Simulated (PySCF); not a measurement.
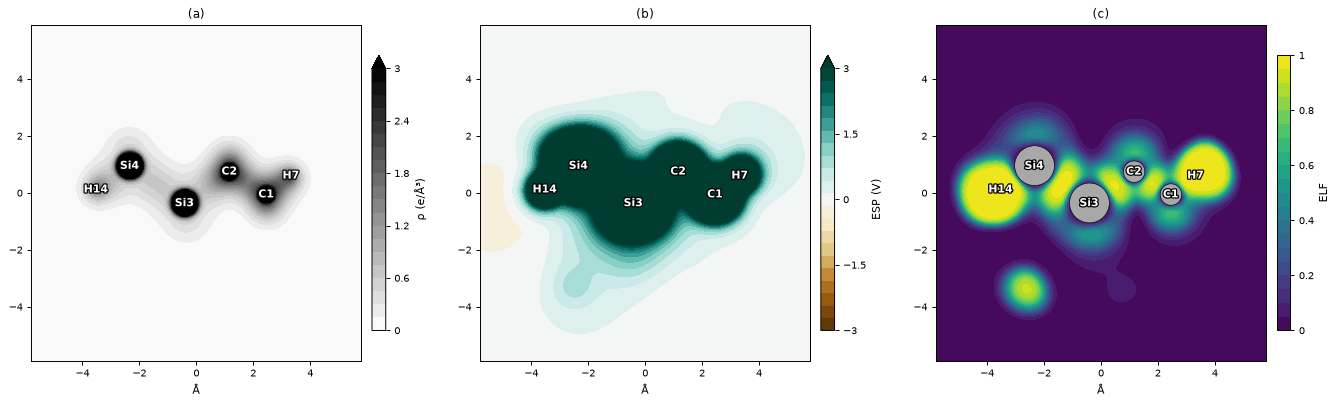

Figure 1: C$_{2}$H$_{13}$PSi$_{3}$. (a) electron density; (b) electrostatic potential; (c) electron localisation function on the plane of atoms C2, Si3 and Si4. Grey discs cover the atomic cores in the ELF map.

Geometry: GFN2-xTB.

Method: PBE0/pcSseg-1, SCF density, gas phase, non-relativistic in PySCF.

```csv
atom,x (Å),y (Å),z (Å)
C,-1.7893,-2.0509,0.4508
C,-1.8214,-0.6032,-0.0206
Si,-0.3138,0.4180,0.5747
Si,-0.4500,2.6173,-0.1867
Si,1.6206,-0.7310,-0.0540
P,3.2574,0.8000,-0.1354
H,-2.6710,-2.5917,0.1100
H,-0.9070,-2.5594,0.0665
H,-1.7623,-2.0973,1.5369
H,-2.7403,-0.1348,0.3348
H,-1.8724,-0.5864,-1.1108
H,-0.4060,0.3842,2.0553
H,-0.6321,2.6841,-1.6393
H,0.7814,3.3390,0.1329
H,-1.5572,3.3795,0.3978
H,2.0496,-1.8609,0.7896
H,1.6044,-1.2877,-1.4157
H,3.3035,0.9933,1.2309
H,4.2962,-0.1030,-0.0946
```

What do the fields say about this system?

The section cuts through C, Si and H sites. C–C (1.52 Å): the density is about 1.6 e/Å³ at the midpoint; the ELF peaks at about 0.95 between the atoms (localised, covalent bonding). C–Si (1.92 Å): ρ at the midpoint is about 0.89 e/Å³; the ELF peaks at about 0.95 between the atoms; localised, covalent bonding. Si–Si (2.33 Å): the density is about 0.64 e/Å³ at the midpoint; the ELF peaks at about 1 between the atoms (localised, covalent bonding). C–H (1.09 Å): ρ at the midpoint is about 2 e/Å³; the ELF climbs to about 1 towards the hydrogen, as it does in any bond to H; a covalent bond by its length. Si–H (1.46 Å): ρ at the midpoint is about 0.8 e/Å³; the ELF climbs to about 1 towards the hydrogen. The potential has no marked negative region in this plane.

The PBE0/pcSseg-1 NMR shielding run behind this (19 atoms in its input) needed 77 s of wall time on one thread of Arm Neoverse N1, with a peak memory of 0.88 GiB. The host was shared, so the time is rough.
